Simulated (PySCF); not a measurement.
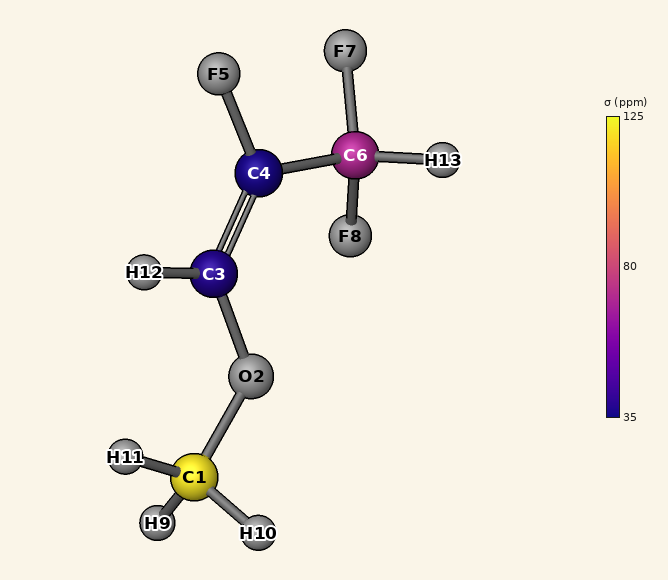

Atoms are coloured by their isotropic NMR shieldings (C only, the others grey). Geometry: an image of a reaction path computed with GFN2-xTB, not a minimum. Method: GIAO PBE0/pcSseg-1 NMR shielding, non-relativistic, gas phase (PySCF 2.14.0).

List the isotropic NMR shieldings of the C atoms.

```tsv
atom	σ (ppm)
C1	121.0
C3	38.5
C4	36.6
C6	70.6
```

Timing: the PBE0/pcSseg-1 NMR shielding run behind this (13 atoms in its input) took 15 s of wall time on one thread of Arm Neoverse V1, with a peak memory of 0.75 GiB. The host was shared with other jobs.
